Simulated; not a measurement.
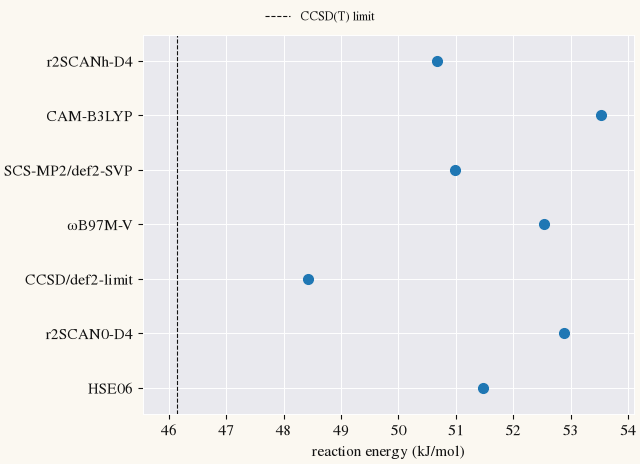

Electronic reaction energy of CH₆AlIn ([AlH2][CH2][InH2]) + C₃H₁₀AlN (CC[N](C)[AlH2]) → C₃H₁₀InN (CC[N](C)[InH2]) + CH₆Al₂ ([AlH2][CH2][AlH2]) (SMILES in brackets) at several levels (functionals in def2-TZVPP unless a basis is named), isolated molecules at PBE0-D4 triple-zeta geometries, minima by their frequencies, no zero-point or thermal terms. The line is frozen-core CCSD(T) at the basis limit (MP2 extrapolated from triple and quadruple zeta, plus CCSD(T) less MP2 in a smaller set). No dispersion term is added to CAM-B3LYP and HSE06. The distance of SCS-MP2/def2-SVP to the limit includes basis error. Core potentials past Kr. The limit lies 4.6 kJ/mol from CCSD(T)/def2-TZVPP, so the line itself is uncertain by a part of that.

Q: What range do the values span, the line included?

A: From 46.1 kJ/mol (CCSD(T) limit) to 53.5 kJ/mol (CAM-B3LYP).

Q: Give the values.

A:
```tsv
level	kJ/mol	less CCSD(T) limit
r2SCANh-D4	50.7	4.5
CAM-B3LYP	53.5	7.4
SCS-MP2/def2-SVP	51.0	4.8
ωB97M-V	52.5	6.4
CCSD/def2-limit	48.4	2.3
r2SCAN0-D4	52.9	6.7
HSE06	51.5	5.3
CCSD(T) limit	46.1	0.0
```

Note: outer-core shells are correlated without core-valence functions, which makes the correlated values less sure; spin-orbit coupling is left out, and with In it can shift these values; one conformer of each flexible molecule.
